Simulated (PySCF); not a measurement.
**What a change does: single-point calculation on ThNO**

System: ThNO (Th(O)(N)-), charge −1.
Method of run A: RKS PBE, Th Stuttgart RSC 1997 with ECP60, O def2-SVP, N def2-SVP; non-relativistic Hamiltonian with a scalar-relativistic core potential; density fitting (PySCF 2.14.0).

Text and figures count atoms from 1; the logs count them from 0 in places.

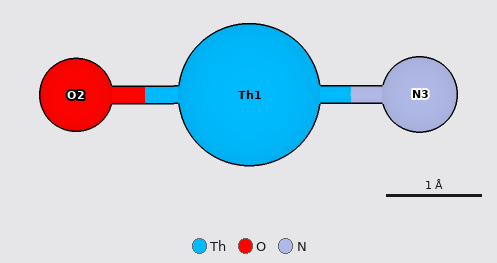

Fig. 1: The input geometry (ball-and-stick view, seen on its broad side; atoms are numbered from 1 in the order of the input). Sticks mark near contacts.

**The input, run A**
```python
mol = gto.M(atom='''
Th     0.00000     0.00000     0.00000
O      0.00000     0.00000     1.82480
N      0.00000     0.00000    -1.79350''',
    basis={'Th': 'Stuttgart RSC 1997', 'O': 'def2-SVP', 'N': 'def2-SVP'},
    ecp={'Th': 'Stuttgart RSC 1997'},
    charge=-1, spin=0)
mf = dft.RKS(mol, xc='PBE')
mf.grids.atom_grid = (50, 194)  # f atoms: at least (60, 302), unpruned
mf = mf.density_fit()  # Th AutoAux, O def2-universal-JKFIT, N def2-universal-JKFIT
mf.conv_tol = 1e-08; mf.max_cycle = 55
mf.kernel(dm0)
```

The script is an equivalent of the set-up of the self-consistent field. The run itself was carried out by a driver, which started from the orbitals of the step before it where there was one and computed the further properties.

Launched with:
```bash
OMP_NUM_THREADS=2 python <driver script>
```

Hardware: 2 threads of Arm Neoverse V2, 24 GiB of memory available, shared host.

**Output (run A)**
```
init E= -550.053665240824
  HOMO = 0.149714511755782  LUMO = 0.167052032413972  gap/eV = 0.47178
cycle= 1 E= -526.163224182983  delta_E= 23.9  |g|= 4.28  |ddm|= 21.3
  HOMO = -1.19345681031174  LUMO = -0.939135921789926  gap/eV = 6.92042
cycle= 2 E= -524.763429038247  delta_E=  1.4  |g|= 6.74  |ddm|= 22.4
  HOMO = -0.48767588897492  LUMO = -0.332642870789257  gap/eV = 4.21866
cycle= 3 E= -534.943556762354  delta_E= -10.2  |g|=  3.2  |ddm|= 7.28
  HOMO = -0.15276814110597  LUMO = -0.0169134397905211  gap/eV = 3.69679
cycle= 4 E= -536.195053057093  delta_E= -1.25  |g|= 2.28  |ddm|= 5.74
  HOMO = -0.00947124292984062  LUMO = 0.000434243478910783  gap/eV = 0.26954
cycle= 5 E= -536.462188453291  delta_E= -0.267  |g|=  2.1  |ddm|= 4.41
  HOMO = -0.00103727305852175  LUMO = 0.0570188529835605  gap/eV = 1.57979
cycle= 6 E= -537.15836958652  delta_E= -0.696  |g|= 1.05  |ddm|=  2.5
  HOMO = 0.0763274606780721  LUMO = 0.113363744372718  gap/eV = 1.00781
cycle= 7 E= -537.023970282449  delta_E= 0.134  |g|= 1.12  |ddm|= 3.41
  HOMO = 0.0293190564799062  LUMO = 0.0530904427812722  gap/eV = 0.64685
cycle= 8 E= -537.33606781918  delta_E= -0.312  |g|= 0.541  |ddm|= 3.13
  HOMO = 0.0536092353593596  LUMO = 0.0646587341385216  gap/eV = 0.30067
cycle= 9 E= -537.385398544793  delta_E= -0.0493  |g|= 0.281  |ddm|= 1.72
  HOMO = 0.0543532633715044  LUMO = 0.0630321122950504  gap/eV = 0.23616
cycle= 10 E= -537.404325377524  delta_E= -0.0189  |g|= 0.119  |ddm|= 0.464
  HOMO = 0.0447081548282247  LUMO = 0.0561522009446541  gap/eV = 0.31141
cycle= 11 E= -537.404959176951  delta_E= -0.000634  |g|= 0.104  |ddm|= 0.718
  HOMO = 0.0501381648357267  LUMO = 0.0593482294078574  gap/eV = 0.25062
cycle= 12 E= -537.408266491351  delta_E= -0.00331  |g|= 0.0538  |ddm|= 0.58
  HOMO = 0.0483958731197155  LUMO = 0.0579778101893515  gap/eV = 0.26074
cycle= 13 E= -537.409352912169  delta_E= -0.00109  |g|= 0.0138  |ddm|= 0.212
  HOMO = 0.0487882753032972  LUMO = 0.0583228548357283  gap/eV = 0.25945
cycle= 14 E= -537.409420403362  delta_E= -6.75e-05  |g|= 0.00185  |ddm|= 0.0428
  HOMO = 0.0487691866909689  LUMO = 0.0583014338356772  gap/eV = 0.25939
cycle= 15 E= -537.409421559271  delta_E= -1.16e-06  |g|= 0.000296  |ddm|= 0.00597
  HOMO = 0.0487763971238136  LUMO = 0.0583075997706527  gap/eV = 0.25936
cycle= 16 E= -537.409421592973  delta_E= -3.37e-08  |g|= 2.8e-05  |ddm|= 0.000921
  HOMO = 0.0487761264073277  LUMO = 0.0583074746350731  gap/eV = 0.25936
cycle= 17 E= -537.409421593123  delta_E= -1.5e-10  |g|= 1.48e-05  |ddm|= 2.99e-05
  HOMO = 0.0487807232089664  LUMO = 0.058310806097937  gap/eV = 0.25933
Extra cycle  E= -537.409421573839  delta_E= 1.93e-08  |g|= 0.00023  |ddm|= 0.000729
converged SCF energy = -537.409421573839
```

The input of run B differs as follows (lines with − go, lines with + come):
```diff
-Th     0.00000     0.00000     0.00000
-O      0.00000     0.00000     1.82480
-N      0.00000     0.00000    -1.79350''',
+Th    -0.57791    -0.00209     0.01722
+O      0.46531    -0.02136     1.66760
+N      0.53943     0.01144    -1.63405''',
```

Predict how the results change.

With the same method and basis, run B lies 19.0 kcal/mol lower. The HOMO goes from 1.33 to 1.49 eV. The LUMO goes from 1.59 to 1.49 eV. On the same kind of shared host run B took about 4 times as long.

**Output (run B)**
```
init E= -537.4211677291
  HOMO = 0.0331266713539306  LUMO = 0.0454318648170582  gap/eV = 0.33484
cycle= 1 E= -537.421526687033  delta_E= -0.000359  |g|= 0.266  |ddm|= 0.774
  HOMO = 0.0888394362044534  LUMO = 0.105813969485795  gap/eV = 0.46190
cycle= 2 E= -535.353631976937  delta_E= 2.07  |g|= 2.37  |ddm|= 2.95
  HOMO = 0.0515379541087601  LUMO = 0.0539096379021134  gap/eV = 0.06454
cycle= 3 E= -537.401547362475  delta_E= -2.05  |g|= 0.372  |ddm|= 2.72
  HOMO = 0.0472009334183506  LUMO = 0.0525317853254829  gap/eV = 0.14506
cycle= 4 E= -537.435631787373  delta_E= -0.0341  |g|= 0.13  |ddm|= 1.48
  HOMO = 0.0483046335847019  LUMO = 0.0519648460147547  gap/eV = 0.09960
cycle= 5 E= -537.438740499769  delta_E= -0.00311  |g|= 0.0556  |ddm|= 0.46
  HOMO = 0.0550078943684368  LUMO = 0.0569120984003216  gap/eV = 0.05182
cycle= 6 E= -537.094388255189  delta_E= 0.344  |g|= 0.867  |ddm|= 2.12
cycle= 7 E= -537.439604563709  delta_E= -0.345  |g|= 0.0236  |ddm|= 2.07
cycle= 8 E= -537.100726197735  delta_E= 0.339  |g|= 0.856  |ddm|=  2.1
cycle= 9 E= -537.101676230252  delta_E= -0.00095  |g|= 0.855  |ddm|= 0.0354
cycle= 10 E= -537.191870917349  delta_E= -0.0902  |g|= 0.768  |ddm|= 0.671
cycle= 11 E= -537.179214005685  delta_E= 0.0127  |g|= 0.782  |ddm|= 0.067
  HOMO = 0.0522481933111975  LUMO = 0.0538197929292855  gap/eV = 0.04277
cycle= 12 E= -537.439217097163  delta_E= -0.26  |g|= 0.0393  |ddm|= 2.02
  HOMO = 0.0517540784505647  LUMO = 0.0534718516370944  gap/eV = 0.04674
cycle= 13 E= -537.439536844504  delta_E= -0.00032  |g|= 0.0254  |ddm|= 0.102
...
cycle= 48 E= -537.439598791026  delta_E= -3.36e-06  |g|= 0.00114  |ddm|= 0.00656
  HOMO = 0.0561652588073898  LUMO = 0.154624572914845  gap/eV = 2.67921
cycle= 49 E= -537.439601324706  delta_E= -2.53e-06  |g|= 0.0018  |ddm|= 0.00957
  HOMO = 0.0565264257438578  LUMO = 0.154899012458358  gap/eV = 2.67685
cycle= 50 E= -537.439599013073  delta_E= 2.31e-06  |g|= 0.00467  |ddm|= 0.00892
  HOMO = 0.056761288900951  LUMO = 0.155079743786416  gap/eV = 2.67538
cycle= 51 E= -537.439594378349  delta_E= 4.63e-06  |g|= 0.00683  |ddm|= 0.00724
  HOMO = 0.0560087279257253  LUMO = 0.154527660055212  gap/eV = 2.68084
cycle= 52 E= -537.439608919407  delta_E= -1.45e-05  |g|= 0.00155  |ddm|= 0.0155
  HOMO = 0.0558238824335646  LUMO = 0.154397355116767  gap/eV = 2.68232
cycle= 53 E= -537.439612579733  delta_E= -3.66e-06  |g|= 0.00154  |ddm|= 0.00791
  HOMO = 0.0559297905330105  LUMO = 0.154524616091763  gap/eV = 2.68290
cycle= 54 E= -537.439616010281  delta_E= -3.43e-06  |g|= 0.00103  |ddm|= 0.00737
  HOMO = 0.0565716549442783  LUMO = 0.155115740068798  gap/eV = 2.68152
cycle= 55 E= -537.439610313505  delta_E= 5.7e-06  |g|= 0.00564  |ddm|= 0.0202
SCF not converged.
  HOMO = 0.0545468547829134  LUMO = 0.0559941623637159  gap/eV = 0.03938
macro= 0  E= -537.439564809941  delta_E= 4.55036e-05  |g|= 0.00563558  2 KF 8 JK
macro= 1  E= -537.439722876824  delta_E= -0.000158067  |g|= 0.000150219  3 KF 11 JK
macro= 2  E= -537.43972287776  delta_E= -9.3587e-10  |g|= 3.8939e-05  1 KF 4 JK
macro X = 3  E=-537.43972287776  |g|= 3.8939e-05  total 7 KF 27 JK
converged SCF energy = -537.43972287776
```

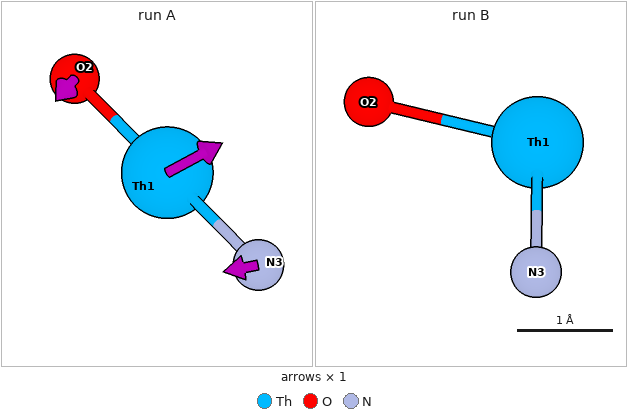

Fig. 2: The two input geometries at one scale (ball-and-stick view, seen at a tilt). The pink arrows on the first give the shifts of the atoms after the best rigid fit, at true length. Th1 moves most after the best rigid fit: 0.72 Å. By element the largest moves are Th 0.72 Å, O 0.40 Å, N 0.39 Å. Among the contacts that change: Th1–N3 1.794 → 1.994 Å, Th1–O2 1.825 → 1.953 Å.

**The two runs side by side**

| quantity | run A | run B |
| --- | --- | --- |
| outcome | converged | converged |
| total energy (hartree) | −537.409422 | −537.439723 |
| HOMO (eV) | 1.33 | 1.49 |
| LUMO (eV) | 1.59 | 1.49 |
| SCF iterations | 17 | – |
| basis functions | 115 | 115 |
| largest force (eV/Å) | – | 1.435 |
| wall time (shared host) | 12 s | 46 s |

For both runs: The highest filled orbital lies above zero: either the extra electron isn't bound at this level, or the self-interaction error of the functional lifts the level.
